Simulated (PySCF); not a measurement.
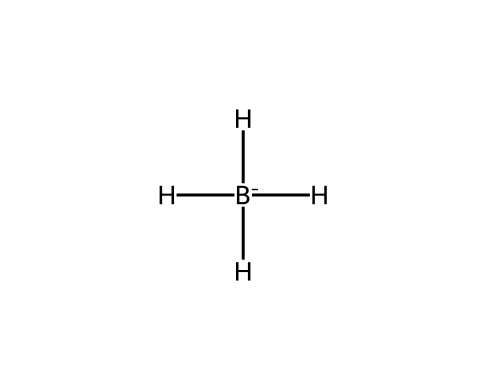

The drawing above gives the connectivity. State: charge −1, singlet. Computed geometry: PBE0-D3(BJ)/def2-SVP optimisation. No frequency run is at hand to confirm it as a minimum.

What does the molecule look like in three dimensions?

The species is BH4(-). SMILES: `[BH4-]`. Among its groups: B–H bond. This geometry has Td symmetry. Coordination: 1 B tetrahedral.

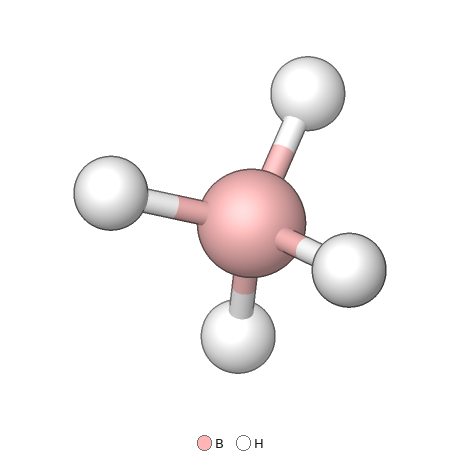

The PBE0-D3(BJ)/def2-SVP geometry optimisation behind this (5 atoms in its input) took 1.8 s of wall time on one thread (processor not recorded).
